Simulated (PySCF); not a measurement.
**Single-point calculation of PaN$_{2}$**

The run: single-point calculation of PaN$_{2}$. Method and program: RKS PBE0, Pa Stuttgart RSC 1997 with ECP60, N def2-SVP; non-relativistic Hamiltonian with a scalar-relativistic core potential; density fitting (PySCF 2.14.0).

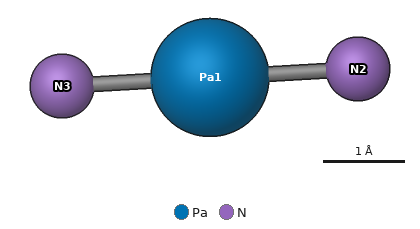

Figure 1. The structure (ball-and-stick view, seen at an oblique angle; atoms are numbered from 1 in the order of the input). Sticks mark near contacts. Bond lengths as drawn: N–Pa 1.84 Å.

Outcome:

- outcome: refused by the program
- hardware: 2 threads of Intel Xeon (Sapphire Rapids), 16 GiB of memory available, shared host

What went wrong:

Some settings of this run were drawn to be unusual or wrong. The program refused the input: “Electron number 45 and spin 0 are not consistent Note mol.spin = 2S = Nalpha - Nbeta, not 2S+1”

Input:
```python
mol = gto.M(atom='''
Pa     0.00000     0.00000    -0.00000
N     -0.00000    -0.00000     1.83787
N      0.00000     0.00000    -1.83787''',
    basis={'Pa': 'Stuttgart RSC 1997', 'N': 'def2-SVP'},
    ecp={'Pa': 'Stuttgart RSC 1997'},
    charge=0, spin=0)
mf = dft.RKS(mol, xc='PBE0')
mf.grids.atom_grid = (50, 194)  # f atoms: at least (60, 302), unpruned
mf = mf.density_fit()  # Pa AutoAux, N def2-universal-JKFIT
mf.conv_tol = 1e-08; mf.max_cycle = 58
mf.kernel(dm0)
```

The script is an equivalent of the set-up of the self-consistent field. The run itself was carried out by a driver, which started from the orbitals of the step before it where there was one and computed the further properties.

Launch command:
```bash
OMP_NUM_THREADS=2 python <driver script>
```

Log:
```
RuntimeError: Electron number 45 and spin 0 are not consistent
Note mol.spin = 2S = Nalpha - Nbeta, not 2S+1
```
